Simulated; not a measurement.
# Cs2Hg2S3: from a guess to a relaxed structure, part 2 of 3

Aim: relax a trial structure of Cs2Hg2S3 and see where it ends.

DFT PBE, scalar-relativistic, plane waves, PAW.

## 3. Rough relaxation on the coarse mesh

Contents of input.yaml:

```yaml
crystal:
  lattice:
    - [3.76115049, 2.17150125, 6.14193303]
    - [-3.76115049, 2.17150125, 6.14193303]
    - [0.0, -4.34300249, 6.14193303]
  atoms:
    - { symbol: Cs, position: [0.0, 0.0, 0.0] }
    - { symbol: Cs, position: [0.5, 0.5, 0.5] }
    - { symbol: Hg, position: [0.75, 0.75, 0.75] }
    - { symbol: Hg, position: [0.25, 0.25, 0.25] }
    - { symbol: S, position: [0.0, 0.5, 0.0] }
    - { symbol: S, position: [0.0, 0.0, 0.5] }
    - { symbol: S, position: [0.5, 0.0, 0.0] }
basis:
  ecutwfc: 420
kpoints:
  mp_grid: { grid: [4, 4, 4] }
hamiltonian:
  xc: pbe
scf:
  occupations: { method: gaussian, width: 0.1 }
  lower_state_search: "off"
output:
  forces: true
  stress: true
  eigenvalues: true
relax:
  adjacent_minimum: "off"
  f_tol: 0.04
  max_steps: 70
  cell: { stress_tol: 0.4 }
```

On the command line:

```bash
$ dft run input.yaml --threads 1 --pin off --max-ram 2560MiB --backend cpu --events-out ev --progress --plain --runs-dir out
```

Log:

```text
Warning: RAYON_NUM_THREADS=1 ignored (pool sized by the plan → 1); use --threads N
Engine: dft, aarch64-unknown-linux-gnu
Pseudopotentials: kind: paw
Pseudopotential: Cs, paw, valence charge 9, recommended cutoff 420 eV (normal), Cs.paw
Pseudopotential: Hg, paw, valence charge 20, recommended cutoff 420 eV (normal), Hg.paw
Pseudopotential: S, paw, valence charge 6, recommended cutoff 420 eV (normal), S.paw
Functional definition: PBE
  parameter kappa = 0.804
  parameter beta = 0.06672455060314922
  exchange = pbe_x(kappa = kappa, mu = beta*pi^2/3)
  correlation = pbe_c(beta = beta)
Crystal: 7 atoms, lattice volume = 300.980 Å³
Basis set: ecut = 420 eV, 5961 PW (Γ), exchange–correlation on 108×108×108 points (8 copies of the dense FFT grid, shifted against one another)
Bands: 46, of which v1, the nominal top of the filled ones, is band 38 counted from 1 (37 counted from 0)
Symmetry: 12 space group operations
Space group: R-3m (ITA 166), of the structure as read, at distance tolerance 6.7e-5 Å
k-points: 13 of 64
Non-local potential: Cs, projectors of the file, l = 0: 3, l = 1: 2, l = 2: 2, l = 3: 2
Non-local potential: Hg, projectors of the file, l = 0: 3, l = 1: 2, l = 2: 2, l = 3: 1
Non-local potential: S, projectors of the file, l = 0: 2, l = 1: 2, l = 2: 2
PAW form: soft (Blöchl's): semilocal exchange-correlation on the pseudo side does not see the compensation charge
PAW one-centre angular grid: Cs, 194 points (default); XC on 64 Gauss nodes
PAW one-centre angular grid: Hg, 590 points (default); XC on 64 Gauss nodes
PAW one-centre angular grid: S, 110 points (default); XC on 64 Gauss nodes
Initial density: superposition of atomic densities (neutral atoms: chi_scale 0, normalization atom), corrected by the library's trained network
Initial wavefunctions: pseudopotential atomic-orbital guess
Functional: x = pbe(κ = 0.804, μ = 0.2195149727645171), c = pbe(β = 0.06672455060314922)
SCF iter   1: F=—  HF=-41676.103632 eV  |F-HF|=—  |Δ(HF+E_count)|=         —  Δρ=1.37e-3  dr2=7.29e-3  ethr=1.77e-3  ⟨swp⟩=9.5  Hψ=2575  notcnv=0  defer=9
preconditioner: auto → LDOS  [metal: Δε(μ)=0.049 eV  Ē_g=8.965 eV  σ=0.100 eV  W_gap=0.26  n_scr=58 (ndim 8)  ℏωp=16.0 eV  f_vac=0.203  D(μ)=8.96/eV (n_scr^D=58)  β→1.0]
SCF iter   2: F=—  HF=-41676.109071 eV  |F-HF|=—  |Δ(HF+E_count)|=   5.44e-3  Δρ=9.44e-4  dr2=3.09e-3  ethr=9.59e-6  ⟨swp⟩=3.2  Hψ=1344  notcnv=0  defer=12
SCF iter   3: F=—  HF=-41676.108385 eV  |F-HF|=—  |Δ(HF+E_count)|=   6.86e-4  Δρ=3.29e-4  dr2=6.67e-4  ethr=4.06e-6  ⟨swp⟩=2.0  Hψ=1025  notcnv=0  defer=12
SCF iter   4: F=—  HF=-41676.108276 eV  |F-HF|=—  |Δ(HF+E_count)|=   1.09e-4  Δρ=1.15e-4  dr2=5.01e-5  ethr=8.78e-7  ⟨swp⟩=2.0  Hψ=783  notcnv=0  defer=12
SCF iter   5: F=—  HF=-41676.108229 eV  |F-HF|=—  |Δ(HF+E_count)|=   4.76e-5  Δρ=3.98e-5  dr2=1.00e-5  ethr=6.59e-8  ⟨swp⟩=2.0  Hψ=914  notcnv=0  defer=12
SCF iter   6: F=—  HF=-41676.108229 eV  |F-HF|=—  |Δ(HF+E_count)|=   2.36e-7  Δρ=1.26e-5  dr2=1.04e-6  ethr=1.32e-8  ⟨swp⟩=3.0  Hψ=1091  notcnv=0  defer=12
SCF iter   7: F=—  HF=-41676.108228 eV  |F-HF|=—  |Δ(HF+E_count)|=   1.04e-7  Δρ=4.60e-6  dr2=1.65e-7  ethr=1.37e-9  ⟨swp⟩=2.0  Hψ=760  notcnv=0  defer=12
SCF iter   8: F=-41676.108228 eV  HF=-41676.108228 eV  |F-HF|=3.50e-9  |Δ(HF+E_count)|=   5.74e-9  Δρ=1.62e-6  dr2=9.63e-9  ethr=1.32e-10  ⟨swp⟩=12.2  Hψ=2736  notcnv=0
SCF 1 converged in 8 iterations: F = -41676.108228 eV  dr2 = 9.63e-9
relax step   1: F+E_penalty+E_count = -41676.10822844 eV  Δ(F+E_penalty+E_count) = +0.000e0 eV  max|allowed force component| = 9.326e-1 eV/Å  Δτ_max = 0.0000 Å  P = -1.108 GPa  Ω = 300.980 Å³  (8 SCF iters, dr2 threshold 1.00e-7 eV, accepted)
Crystal: 7 atoms, lattice volume = 299.841 Å³
Basis set: ecut = 420 eV, 5865 PW (Γ), exchange–correlation on 108×108×108 points (8 copies of the dense FFT grid, shifted against one another)
Initial density: handed on by an earlier stage of this run
Initial wavefunctions: those handed on with the density
iter 1 solved again at ethr=2.02e-4 eV; its pass at ethr=3.10e-3 eV (dr2=1.54e-1 eV) is discarded
SCF iter   1: F=—  HF=-41676.523239 eV  |F-HF|=—  |Δ(HF+E_count)|=         —  Δρ=5.95e-3  dr2=1.52e-1  ethr=2.02e-4  ⟨swp⟩=2.2  Hψ=2913  notcnv=0
preconditioner: auto → LDOS  [metal: Δε(μ)=0.040 eV  Ē_g=9.234 eV  σ=0.100 eV  W_gap=0.22  n_scr=58 (ndim 8)  ℏωp=16.0 eV  f_vac=0.214  D(μ)=8.33/eV (n_scr^D=58)  β→1.0]
SCF iter   2: F=—  HF=-41676.500303 eV  |F-HF|=—  |Δ(HF+E_count)|=   2.29e-2  Δρ=2.93e-3  dr2=5.17e-2  ethr=2.00e-4  ⟨swp⟩=2.2  Hψ=1036  notcnv=0
SCF iter   3: F=—  HF=-41676.494979 eV  |F-HF|=—  |Δ(HF+E_count)|=   5.32e-3  Δρ=1.76e-3  dr2=1.57e-2  ethr=6.80e-5  ⟨swp⟩=2.5  Hψ=1013  notcnv=0
SCF iter   4: F=—  HF=-41676.490943 eV  |F-HF|=—  |Δ(HF+E_count)|=   4.04e-3  Δρ=6.25e-4  dr2=2.24e-3  ethr=2.07e-5  ⟨swp⟩=2.0  Hψ=1007  notcnv=0
SCF iter   5: F=—  HF=-41676.490620 eV  |F-HF|=—  |Δ(HF+E_count)|=   3.22e-4  Δρ=2.01e-4  dr2=1.34e-4  ethr=2.95e-6  ⟨swp⟩=2.0  Hψ=896  notcnv=0
SCF iter   6: F=—  HF=-41676.490546 eV  |F-HF|=—  |Δ(HF+E_count)|=   7.45e-5  Δρ=4.62e-5  dr2=9.68e-6  ethr=1.77e-7  ⟨swp⟩=2.1  Hψ=1041  notcnv=0
SCF iter   7: F=—  HF=-41676.490551 eV  |F-HF|=—  |Δ(HF+E_count)|=   5.33e-6  Δρ=1.40e-5  dr2=7.97e-7  ethr=1.27e-8  ⟨swp⟩=3.0  Hψ=977  notcnv=0
SCF iter   8: F=-41676.490551 eV  HF=-41676.490551 eV  |F-HF|=3.78e-10  |Δ(HF+E_count)|=   1.18e-8  Δρ=1.96e-6  dr2=2.10e-8  ethr=9.21e-10  ⟨swp⟩=10.4  Hψ=2755  notcnv=0
SCF 2 converged in 8 iterations: F = -41676.490551 eV  dr2 = 2.10e-8
relax step   2: F+E_penalty+E_count = -41676.49055113 eV  Δ(F+E_penalty+E_count) = -3.823e-1 eV  max|allowed force component| = 7.352e-1 eV/Å  Δτ_max = 0.1717 Å  P = -0.150 GPa  Ω = 299.841 Å³  energy of the carried Pulay correction = +6.746e-5 eV  (8 SCF iters, dr2 threshold 7.00e-7 eV, accepted)
Crystal: 7 atoms, lattice volume = 303.754 Å³
Basis set: ecut = 420 eV, 5875 PW (Γ), exchange–correlation on 108×108×108 points (8 copies of the dense FFT grid, shifted against one another)
iter 1 solved again at ethr=1.04e-4 eV; its pass at ethr=3.10e-3 eV (dr2=7.89e-2 eV) is discarded
SCF iter   1: F=—  HF=-41676.865020 eV  |F-HF|=—  |Δ(HF+E_count)|=         —  Δρ=5.42e-3  dr2=7.72e-2  ethr=1.04e-4  ⟨swp⟩=2.5  Hψ=3018  notcnv=0
preconditioner: auto → LDOS  [metal: Δε(μ)=0.059 eV  Ē_g=9.408 eV  σ=0.100 eV  W_gap=0.32  n_scr=58 (ndim 8)  ℏωp=15.9 eV  f_vac=0.236  D(μ)=5.81/eV (n_scr^D=26)  β→1.0]
SCF iter   2: F=—  HF=-41676.854935 eV  |F-HF|=—  |Δ(HF+E_count)|=   1.01e-2  Δρ=2.91e-3  dr2=4.31e-2  ethr=1.02e-4  ⟨swp⟩=2.0  Hψ=1155  notcnv=0
SCF iter   3: F=—  HF=-41676.844544 eV  |F-HF|=—  |Δ(HF+E_count)|=   1.04e-2  Δρ=9.57e-4  dr2=3.55e-3  ethr=5.67e-5  ⟨swp⟩=2.0  Hψ=1059  notcnv=0
SCF iter   4: F=—  HF=-41676.843843 eV  |F-HF|=—  |Δ(HF+E_count)|=   7.01e-4  Δρ=3.30e-4  dr2=7.16e-4  ethr=4.67e-6  ⟨swp⟩=2.0  Hψ=770  notcnv=0
SCF iter   5: F=—  HF=-41676.843728 eV  |F-HF|=—  |Δ(HF+E_count)|=   1.15e-4  Δρ=1.27e-4  dr2=6.66e-5  ethr=9.42e-7  ⟨swp⟩=2.2  Hψ=790  notcnv=0
SCF iter   6: F=—  HF=-41676.843627 eV  |F-HF|=—  |Δ(HF+E_count)|=   1.00e-4  Δρ=2.28e-5  dr2=1.90e-6  ethr=8.76e-8  ⟨swp⟩=2.5  Hψ=1030  notcnv=0
SCF iter   7: F=-41676.843628 eV  HF=-41676.843628 eV  |F-HF|=3.67e-8  |Δ(HF+E_count)|=   6.71e-7  Δρ=7.46e-6  dr2=2.06e-7  ethr=9.21e-10  ⟨swp⟩=9.8  Hψ=2823  notcnv=0
SCF 3 converged in 7 iterations: F = -41676.843628 eV  dr2 = 2.06e-7
relax step   3: F+E_penalty+E_count = -41676.84362789 eV  Δ(F+E_penalty+E_count) = -3.531e-1 eV  max|allowed force component| = 4.632e-1 eV/Å  Δτ_max = 0.1945 Å  P = +0.653 GPa  Ω = 303.754 Å³  energy of the carried Pulay correction = -1.633e-4 eV  (7 SCF iters, dr2 threshold 7.00e-7 eV, accepted)
[... 11 lines left out ...]
relax step   4: F+E_penalty+E_count = -41677.17158864 eV  Δ(F+E_penalty+E_count) = -3.280e-1 eV  max|allowed force component| = 3.437e-1 eV/Å  Δτ_max = 0.1956 Å  P = +0.668 GPa  Ω = 316.096 Å³  energy of the carried Pulay correction = -8.717e-4 eV  (6 SCF iters, dr2 threshold 7.00e-7 eV, accepted)
[... 11 lines left out ...]
relax step   5: F+E_penalty+E_count = -41677.35586330 eV  Δ(F+E_penalty+E_count) = -1.843e-1 eV  max|allowed force component| = 1.537e-1 eV/Å  Δτ_max = 0.1934 Å  P = +0.384 GPa  Ω = 331.494 Å³  energy of the carried Pulay correction = -1.717e-3 eV  (6 SCF iters, dr2 threshold 7.00e-7 eV, accepted)
[... 12 lines left out ...]
relax step   6: F+E_penalty+E_count = -41677.41512269 eV  Δ(F+E_penalty+E_count) = -5.926e-2 eV  max|allowed force component| = 2.075e-3 eV/Å  Δτ_max = 0.1940 Å  P = +0.134 GPa  Ω = 355.487 Å³  energy of the carried Pulay correction = -2.956e-3 eV  (7 SCF iters, dr2 threshold 7.00e-7 eV, accepted)
[... 12 lines left out ...]
relax step   7: F+E_penalty+E_count = -41677.41718136 eV  Δ(F+E_penalty+E_count) = -2.059e-3 eV  max|allowed force component| = 2.000e-2 eV/Å  Δτ_max = 0.0407 Å  P = +0.040 GPa  Ω = 361.615 Å³  energy of the carried Pulay correction = -3.258e-3 eV  (7 SCF iters, accepted)
Initial wavefunctions: pseudopotential atomic-orbital guess (no wavefunctions were taken with the density)
iter 1 solved again at ethr=6.62e-7 eV; its pass at ethr=3.10e-3 eV (dr2=5.03e-4 eV) is discarded
SCF iter   1: F=—  HF=-41677.405688 eV  |F-HF|=—  |Δ(HF+E_count)|=         —  Δρ=4.57e-4  dr2=9.74e-5  ethr=6.62e-7  ⟨swp⟩=3.0  Hψ=4277  notcnv=0
preconditioner: auto → none  [metal: Δε(μ)=0.006 eV  Ē_g=9.463 eV  σ=0.100 eV  W_gap=0.04  n_scr=58 (ndim 8)  ℏωp=14.6 eV  f_vac=0.323  D(μ)=1.59/eV (n_scr^D=0)]
SCF iter   2: F=—  HF=-41677.418290 eV  |F-HF|=—  |Δ(HF+E_count)|=   1.26e-2  Δρ=2.38e-4  dr2=6.27e-5  ethr=1.28e-7  ⟨swp⟩=3.0  Hψ=1119  notcnv=0
SCF iter   3: F=—  HF=-41677.420727 eV  |F-HF|=—  |Δ(HF+E_count)|=   2.44e-3  Δρ=1.78e-4  dr2=9.75e-6  ethr=8.26e-8  ⟨swp⟩=2.0  Hψ=932  notcnv=0
SCF iter   4: F=—  HF=-41677.425310 eV  |F-HF|=—  |Δ(HF+E_count)|=   4.58e-3  Δρ=6.44e-5  dr2=3.12e-6  ethr=1.28e-8  ⟨swp⟩=3.0  Hψ=1036  notcnv=0
SCF iter   5: F=—  HF=-41677.426154 eV  |F-HF|=—  |Δ(HF+E_count)|=   8.45e-4  Δρ=1.57e-5  dr2=8.14e-7  ethr=4.11e-9  ⟨swp⟩=2.0  Hψ=926  notcnv=0
SCF iter   6: F=—  HF=-41677.426167 eV  |F-HF|=—  |Δ(HF+E_count)|=   1.29e-5  Δρ=1.43e-6  dr2=1.47e-8  ethr=1.07e-9  ⟨swp⟩=2.9  Hψ=953  notcnv=0
SCF iter   7: F=-41677.426167 eV  HF=-41677.426167 eV  |F-HF|=5.21e-9  |Δ(HF+E_count)|=   1.17e-8  Δρ=4.93e-7  dr2=1.36e-9  ethr=5.89e-12  ⟨swp⟩=10.5  Hψ=2787  notcnv=0
SCF 8 converged in 7 iterations: F = -41677.426167 eV  dr2 = 1.36e-9
relax step   8: F+E_penalty+E_count = -41677.42616723 eV  Δ(F+E_penalty+E_count) = -8.986e-3 eV  max|allowed force component| = 1.899e-2 eV/Å  Δτ_max = 0.0000 Å  P = +0.088 GPa  Ω = 361.615 Å³  stress off target by 1.02e-1 GPa  SCF on the basis re-selected at this cell (its energy is not comparable with the rows above)  (7 SCF iters)
basis re-selected at this cell: Δ(F+E_penalty+E_count) = -8.986e-3 eV, ΔP = +0.048 GPa vs the last step (what re-selecting the basis moved, of the pressure what is left beyond the Pulay correction that the steps carried, after the strain that the cell walked since its last selection, with what the two solves' SCF thresholds leave and, on support functions, any second-order correction that the steps lacked; it is no measure of the basis error at this ecutwfc). This SCF's stress stands 1.02e-1 GPa from its target on what of the cell is left free (relax.cell.stress_tol is 4.00e-1 GPa) and its largest allowed force component is 1.90e-2 eV/Å (relax.f_tol is 4.00e-2 eV/Å): within both
SCF converged after 7 iterations
Free energy (F): -41677.426167 eV
Harris-Foulkes:  -41677.426167 eV  (|F-HF|=5.21e-9)
Internal energy: -41677.418245 eV  (E = F + TS)
E sigma→0 (E₀):  -41677.422206 eV
Entropy (-TS):   -0.007922 eV (-1.132 meV/atom)
Fermi energy:    2.458656 eV
--- Per-component energies (eV) ---
  E_band       = -1445.506164
  E_kinetic    = 1808.070433
  E_local      = -11482.720024  (includes V_loc(G=0)·N_el)
  E_nonlocal   = 290.674025
  E_hartree    = 4956.665470
  E_xc         = -1078.961164
  E_vxc        = -1037.017602  (∫ρ·V_xc dr)
  E_paw        = -31822.542785  (= ΣΔE_a)
  E_vpaw       = -937.847259  (= ΣTr[D̂ρ^β])
  E_aug_tail   = 0.001883  (compensation charges beyond the density's cutoff)
  E_ewald      = -4348.606083
  E_smearing   = -0.007922  (= −TS)
  E_closure    = 0.000000  (closes the sum)
  Σ components = -41677.426167   (vs F -41677.426167, Δ=0.00e0)
--- Forces (eV/Å), atoms counted from 1 ---
  atom   1  Cs     0.00000000     0.00000000    -0.00000000
  atom   2  Cs    -0.00000000     0.00000000    -0.00000000
  atom   3  Hg    -0.00000000    -0.00000000    -0.01899319
  atom   4  Hg     0.00000000     0.00000000     0.01899319
  atom   5  S      0.00000000     0.00000000    -0.00000000
  atom   6  S      0.00000000     0.00000000     0.00000000
  atom   7  S      0.00000000     0.00000000     0.00000000
  max |Σ_I F_I| component: 9.25e-18 eV/Å
--- Stress (GPa, compression-positive) ---
        0.101659       0.000000      -0.000000
        0.000000       0.101659      -0.000000
       -0.000000      -0.000000       0.059478
  P = ⅓ Tr σ = 0.0876 GPa (0.876 kbar)
--- Band table (eV; the first three rows and the last of 13) ---
  k-point 0: bands = ["-112.0190", "-112.0190", "-60.4881", "-60.4881", "-60.4779", "-60.4779", "-60.4778", "-60.4778", "-19.4938", "-18.9781", "-9.4168", "-9.0259", "-9.0259", "-6.3933", "-6.2199", "-6.2199", "-5.9957", "-5.8315", "-5.8315", "-4.6819", "-4.6819", "-4.5578", "-4.0156", "-4.0156", "-3.9184", "-3.9184", "-3.8166", "-3.5136", "-3.5136", "-2.6393", "0.2568", "0.2568", "1.0820", "1.5281", "1.8396", "1.8396", "1.8965", "2.4611", "2.4611", "4.4362", "5.7541", "6.0819", "6.0819", "6.3894", "6.7735", "6.7735"]
  k-point 1: bands = ["-112.0190", "-112.0190", "-60.4881", "-60.4881", "-60.4779", "-60.4779", "-60.4778", "-60.4778", "-19.4938", "-18.9780", "-9.3759", "-9.0883", "-9.0268", "-6.3931", "-6.2161", "-6.2074", "-5.9778", "-5.8323", "-5.8186", "-4.6707", "-4.6668", "-4.5765", "-4.0088", "-4.0071", "-3.9352", "-3.9305", "-3.8065", "-3.5749", "-3.5353", "-2.3535", "-0.3514", "0.3986", "1.1174", "1.4453", "1.6404", "1.7875", "1.8365", "2.2884", "3.0363", "4.8351", "5.5490", "6.0662", "6.3176", "6.6312", "7.1261", "7.1611"]
  k-point 2: bands = ["-112.0190", "-112.0190", "-60.4881", "-60.4881", "-60.4779", "-60.4778", "-60.4778", "-60.4778", "-19.4937", "-18.9780", "-9.3022", "-9.1831", "-9.0276", "-6.3930", "-6.2123", "-6.1950", "-5.9628", "-5.8332", "-5.8034", "-4.6590", "-4.6267", "-4.6173", "-3.9974", "-3.9798", "-3.9724", "-3.9483", "-3.7915", "-3.6306", "-3.5561", "-1.9135", "-1.0084", "0.5833", "1.2562", "1.3292", "1.3739", "1.6169", "1.8268", "2.1535", "3.6656", "4.8537", "5.7001", "6.3412", "6.4078", "6.6645", "7.1414", "7.4596"]
  k-point 12: bands = ["-112.0190", "-112.0190", "-60.4881", "-60.4881", "-60.4779", "-60.4779", "-60.4778", "-60.4778", "-19.4938", "-18.9778", "-9.4449", "-9.0339", "-9.0339", "-6.3946", "-6.2190", "-6.2190", "-5.8904", "-5.7937", "-5.7937", "-4.6854", "-4.6854", "-4.5603", "-4.0370", "-4.0370", "-3.9117", "-3.9117", "-3.6377", "-3.5104", "-3.5104", "-2.9409", "0.2233", "0.2233", "0.6948", "1.6336", "1.7051", "1.7051", "1.9042", "2.4513", "2.4513", "5.6891", "5.7399", "6.3499", "6.8194", "6.8194", "7.1314", "7.1314"]
--- Relaxed structure (7 steps of the walk, 7 accepted, 1 SCFs on fresh bases) ---
  F+E_penalty+E_count = -41677.42616723 eV   max|allowed force component| = 1.899e-2 eV/Å   (the final SCF, on the basis selected at the relaxed cell)
  cell:  # Å, volume = 361.6146 Å³
    - [4.1631128978159335, 2.4035743538552485, 6.023084764554164]
    - [-4.1631128978159335, 2.4035743538552485, 6.023084764554164]
    - [-3.4675596727475993e-34, -4.807148702807248, 6.023084766510856]
  atoms:
    - { symbol: Cs, position: [1.7714117127581942e-29, 1.771419500284319e-29, -3.5428235220758797e-29] }
    - { symbol: Cs, position: [0.49999999999999994, 0.49999999999999994, 0.5] }
    - { symbol: Hg, position: [0.803728965008749, 0.803728965008749, 0.8037289650087491] }
    - { symbol: Hg, position: [0.19627103499125084, 0.19627103499125084, 0.19627103499125084] }
    - { symbol: S, position: [0.0, 0.5, 0.0] }
    - { symbol: S, position: [2.7755575615628914e-17, 2.7755575615628914e-17, 0.5] }
    - { symbol: S, position: [0.5, 0.0, 0.0] }
```

It took 3.7 min on 1 thread of Arm Neoverse N1, shared host; peak memory 0.63 GiB.

Step by step:

```
step  energy from step 1 (eV/cell)  largest force component (eV/Å)  pressure (GPa)  volume (Å³)
   1                        0.0000                          0.9326           -1.11       300.98
   2                       -0.3823                          0.7352           -0.15       299.84
   3                       -0.7354                          0.4632            0.65       303.75
   4                       -1.0634                          0.3437            0.67       316.10
   5                       -1.2476                          0.1537            0.38       331.49
   6                       -1.3069                          0.0021            0.13       355.49
   7                       -1.3090                          0.0200            0.04       361.61
   8                       -1.3179                          0.0190            0.09       361.61
```

Step 1 is the start. Step 8 repeats the geometry before it on a plane-wave basis chosen anew for that cell, so its energy need not be comparable with the rows above.

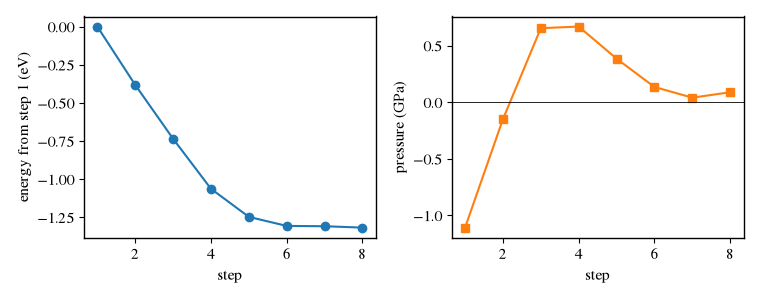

Energy and pressure along the relaxation.

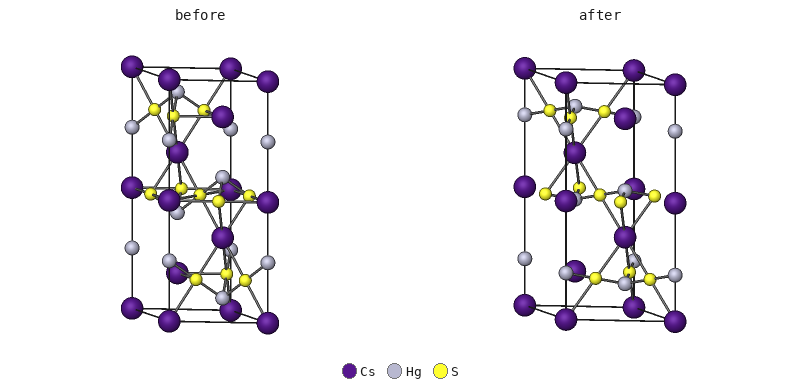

The structure before (left) and after (right) the relaxation, drawn at the same scale.

Lengths and angles in the start's conventional setting:

|  | before | after | change |
| --- | --- | --- | --- |
| a (Å) | 7.522 | 8.326 | +10.7 % |
| b (Å) | 7.522 | 8.326 | +10.7 % |
| c (Å) | 18.426 | 18.069 | -1.9 % |
| volume (Å³/atom) | 43.00 | 51.66 | +20.1 % |
| shortest distance (Å) | 2.660 | 2.462 | -7.4 % |
| space group (0.01 Å) | R-3m | R-3m | same |

Forces and stress were held to the start's 12 operations: a distortion of lower symmetry was not tested.

(Continued in part 3 of 3.)
